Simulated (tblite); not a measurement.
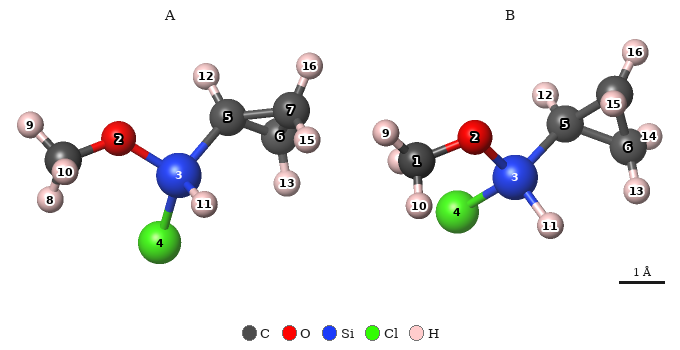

Two geometries of C4H9ClOSi, drawn at one scale. One is the start of a relaxation, the other its converged end. A ball-and-stick model, seen at a tilt.

All numbers below come from tblite 0.8.0, GFN2-xTB geometry optimisation, gas phase. 

> Which geometry has the lower energy?

Structure A is the relaxed one. After 160 geometry steps the energy has fallen by 79.1 kJ/mol. The largest move after the best rigid fit is that of Cl4, 1.21 Å. Largest moves by element: Cl 1.21 Å, H 1.14 Å, O 0.71 Å, C 0.52 Å, Si 0.20 Å. Some distances before and after: O2–Si3 1.701 → 1.619 Å, C6–C7 1.529 → 1.489 Å, C7–H16 1.119 → 1.080 Å, Si3–Cl4 2.064 → 2.029 Å. Among the angles between lasting bonds that change: C1–O2–Si3 106.1° → 128.9°, C6–C7–H16 110.7° → 118.5°, H15–C7–H16 121.2° → 113.5°. Among other motions, torsion angles change about Si3–C5 by about 65°, O2–Si3 by about 30°.

The GFN2-xTB geometry optimisation behind this (16 atoms in its input) needed 1.9 s of wall time on one thread of Arm Neoverse N1, with a peak memory of 0.18 GiB. The host was shared with other jobs.
